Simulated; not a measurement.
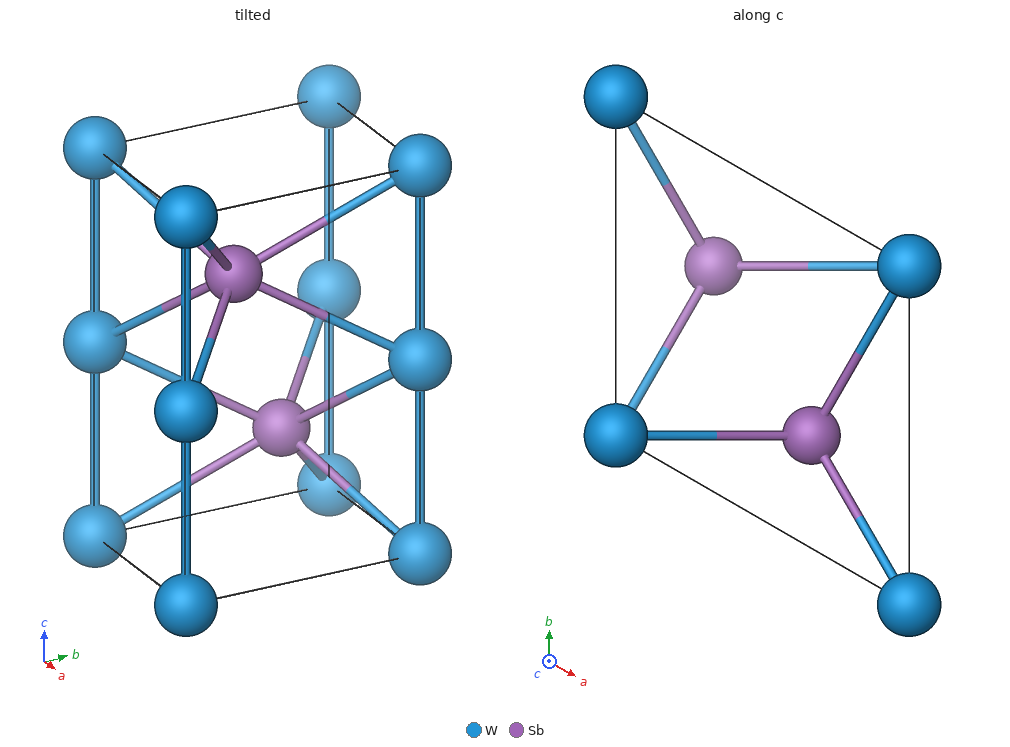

Crystal structure, ball-and-stick style, seen slightly off an axis and along the c axis. The conventional unit cell is drawn as a box.

SbW, nickel arsenide (NiAs) type, space group P6_3/mmc (No. 194), a = 4.400 Å, b = 4.400 Å, c = 5.210 Å, α = 90.00°, β = 90.00°, γ = 120.00°. Provenance: a structure type filled with these elements by a generator (whether the compound takes this form wasn't checked). Earlier steps of the study, as a rule a relaxation of our own, may have changed the cell and positions, so they can lie some per cent off the listed ones. It was run through an electronic-structure code as a DFT input.

This one geometry was computed with an electronic-structure code (DFT, plane waves, PAW) at four levels of theory: PBEsol, PBE with spin-orbit coupling, r2SCAN and LDA.

Which level gives the highest pressure at this volume, and what does that say about its equilibrium volume?

Answer. Highest: PBE with spin-orbit coupling (0.2 GPa), which points to the largest equilibrium volume. Lowest, with the smallest volume: LDA (-7.8 GPa). Levels within 0.5 GPa of each other can't be told apart.

How does the band gap change with the level of theory?

Answer. All levels give a metal.

Collect the results in a table.

Answer.
| level | cutoff (eV) | k-mesh of the run's cell | gap (eV) | pressure (GPa) |
| --- | --- | --- | --- | --- |
| PBEsol | 420 | 10×10×6 | metal | -5.0 |
| PBE with spin-orbit coupling | 420 | 10×10×6 | metal | 0.2 |
| r2SCAN | 500 | 10×10×6 | metal | -2.4 |
| LDA | 420 | 10×10×6 | metal | -7.8 |

Gaps are taken on the k-mesh, the band path or extra points of each run.

Wall time of the runs with 4 atoms in the input: LDA single point, 5.1 s; PBEsol single point, 5.1 s; r2SCAN single point, 14 s; PBE single point with spin-orbit coupling, 50 s. They ran on 2 threads of Arm Neoverse V2. Launch command: `dft run input.yaml --threads 2 --pin off --max-ram 2662MiB --backend cpu --events-out ev --progress --plain --runs-dir out`. The times give a sense of scale, and aren't a controlled comparison. The hosts were shared, and the program was a development build.
